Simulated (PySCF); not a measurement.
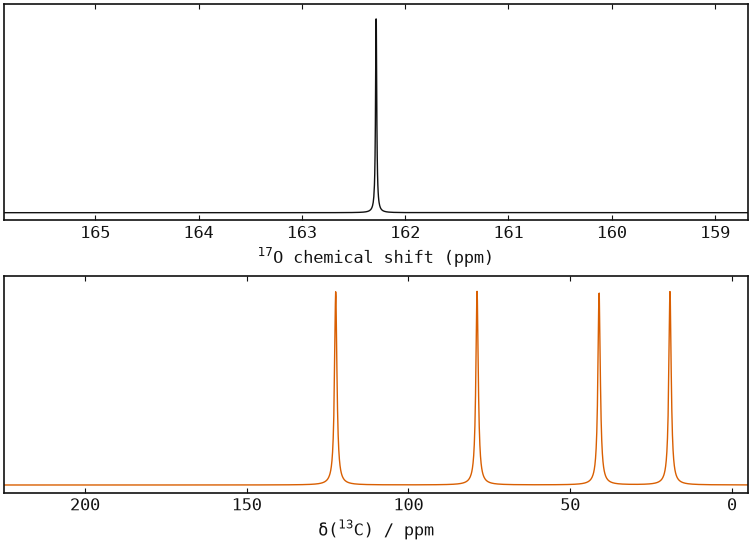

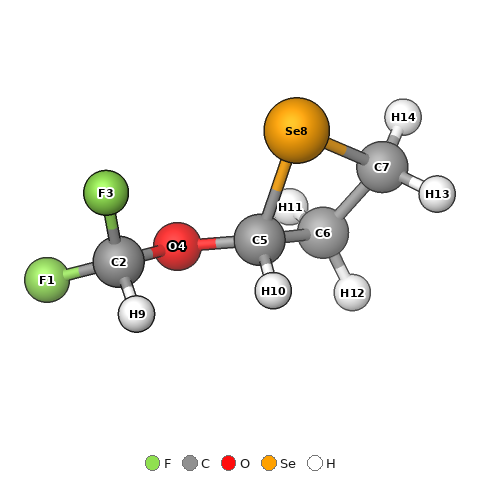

Spectrum and numbered structure of C₄H₆F₂OSe, SMILES FC(F)O[C@H]1CC[Se]1. GIAO shifts, PBE0/pcSseg-1 (IEF-PCM chloroform) with PySCF 2.14.0, at a PBE0-D3(BJ)/def2-SVP geometry (no frequency check), against H₂O for ¹⁷O and TMS for ¹³C computed at the same level (¹⁷O: a single water molecule, while the usual scale starts at liquid water and gives values some tens of ppm lower). fully decoupled, line heights follow the number of nuclei, widths are arbitrary (no quadrupolar broadening); values of one conformer, averaged over methyl-type rotors and exact or near symmetry; other conformers aren't averaged in.

**Where does the ¹⁷O line lie?**

At 162.3 ppm (O4).

**Assign the ¹³C signals to the numbered atoms.**

| δ (ppm) | nuclei | atoms |
| --- | --- | --- |
| 122.5 | 1 | C2 |
| 78.8 | 1 | C5 |
| 41.1 | 1 | C6 |
| 19.1 | 1 | C7 |

Note: relativity, spin-orbit coupling included, is left out, which matters for Se nuclei and their neighbours.

Cost: the PBE0/pcSseg-1 NMR shielding run behind this (14 atoms in its input) took 73 s of wall time on one thread (processor not recorded).
